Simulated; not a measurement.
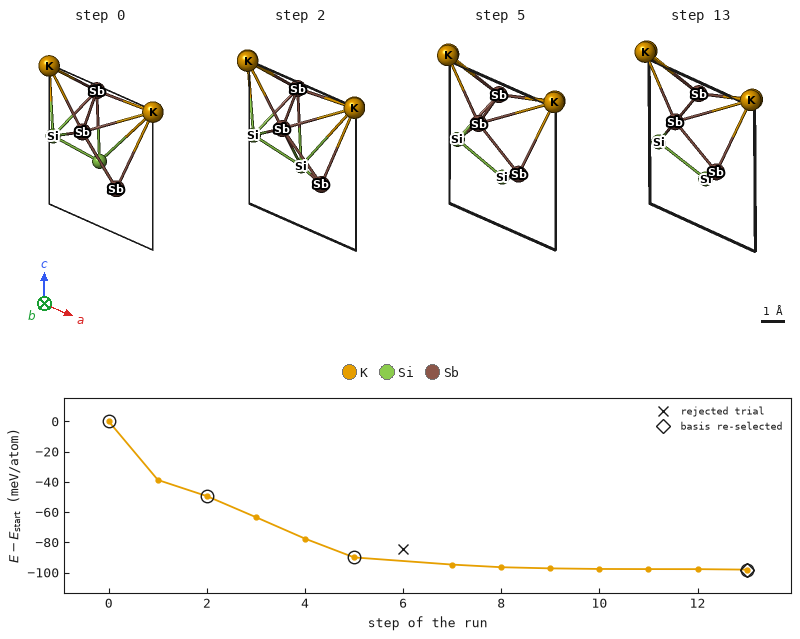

Frames of a relaxation of solid KSi2Sb3 (built on the LaAl2Cu3-65 type type), marked on the history of the run. The picture is a ball-and-stick view of the cell of the calculation, reduced to other axes, seen along the b axis. Lengths and directions refer to the drawn axes.

Case: shaken.

Computed with DFT, PBEsol, plane waves, PAW.

Input
```yaml
crystal:
  lattice:
    - [2.5595703068, -5.7594427426, -0.1126920912]
    - [2.5591329912, 5.7592438935, 0.0671540795]
    - [-0.0439990528, 0.0790131077, 5.1535493344]
  atoms:
    - { symbol: K, position: [-6.06544e-05, 0.0126571079, 0.0045517223] }
    - { symbol: Si, position: [0.4858781023, 0.0211237173, 0.5185466893] }
    - { symbol: Si, position: [0.0374512886, 0.5387266972, 0.5630373073] }
    - { symbol: Sb, position: [0.6487237879, 0.3258149771, 0.0166225656] }
    - { symbol: Sb, position: [0.3216969696, 0.7002593155, 0.0276394105] }
    - { symbol: Sb, position: [0.4588465405, 0.4970074443, 0.4972583074] }
kpoints:
  mp_grid: { grid: [4, 4, 4] }
hamiltonian:
  xc: pbesol
scf:
  occupations: { method: fermi_dirac, width: 0.05 }
relax:
  f_tol: 0.01
  cell: {}
  max_steps: 120
```

Launched with:
```bash
dft run input.yaml --threads 2 --pin off --max-ram 2211MiB --backend cpu --events-out ev --progress --plain --runs-dir out
```

### Describe the path.

After 11 accepted moves (13 points after the start) the energy has fallen by 98.0 meV per atom. The largest force component goes from 0.91 to 0.0052 eV/Å. Pressure: 1.82 GPa at the start and −0.01 GPa at the end. The line search rejected the trial step at point 6 of the run, counted from 0. The SCF was repeated once at an unchanged geometry on a basis and grid sized afresh for the cell, which shifted the energy by 0.3 meV per atom at most. The atom that moves furthest relative to the cell is Si2 (0.88 Å along [1 0 −2]). By element the largest moves are Si 0.88 Å, Sb 0.76 Å, K 0.46 Å. The volume changes by +7.3 %, with a 5.119 → 5.230 Å (+2.2 %), b 5.154 → 5.284 Å (+2.5 %), c 6.303 → 6.502 Å (+3.2 %), α 91.2° → 90.3°, β 113.9° → 114.9°, γ 91.0° → 90.0°. Among the contacts that change: K1–Si3 3.859 → 4.878 Å, Si2–Sb5 2.965 → 3.934 Å, Si2–Sb5 (another image) 3.034 → 3.938 Å, K1–Si2 4.053 → 4.884 Å. Among the angles between lasting bonds that change: Sb4–Si2–Sb6 65.4° → 98.8°, Sb4–Si2–Sb4 121.3° → 153.7°, Sb4–Si2–Sb6 66.7° → 97.6°. The space group stays P1 (No. 1). The run took 74 s on 2 threads of Intel(R) Xeon(R) Platinum 8488C (Sapphire Rapids), on a shared host, peak memory 0.58 GiB. Energy changes below include the shifts from bases selected anew. From step 0 to 2: Si2 moves most (0.27 Å), volume +4.4 %, energy −49.4 meV per atom. From step 2 to 5: Si2 moves most (0.51 Å), volume +2.4 %, energy −40.5 meV per atom. From step 5 to 13: Si2 moves most (0.18 Å), volume +0.4 %, energy −8.1 meV per atom.

| step | E − E(0), meV/atom | largest force component, eV/Å | pressure, GPa | volume, Å³/atom | note |
| --- | --- | --- | --- | --- | --- |
| 0 | 0.00 | 0.9146 | 1.82 | 25.313 |  |
| 1 | -38.71 | 0.4281 | 0.40 | 25.844 |  |
| 2 | -49.43 | 0.2589 | -0.34 | 26.417 |  |
| 3 | -63.36 | 0.1985 | -0.04 | 26.707 |  |
| 4 | -77.55 | 0.2837 | 0.11 | 27.016 |  |
| 5 | -89.97 | 0.2206 | 0.10 | 27.051 |  |
| 6 | -84.66 | 0.5788 | -0.23 | 27.457 | rejected |
| 7 | -94.72 | 0.1089 | -0.14 | 27.151 |  |
| 8 | -96.46 | 0.0747 | 0.04 | 27.063 |  |
| 9 | -97.22 | 0.0334 | 0.05 | 27.106 |  |
| 10 | -97.61 | 0.0229 | 0.02 | 27.132 |  |
| 11 | -97.70 | 0.0159 | -0.01 | 27.153 |  |
| 12 | -97.73 | 0.0050 | -0.01 | 27.157 |  |
| 13 | -98.05 | 0.0052 | -0.01 | 27.157 | same geometry, new basis |
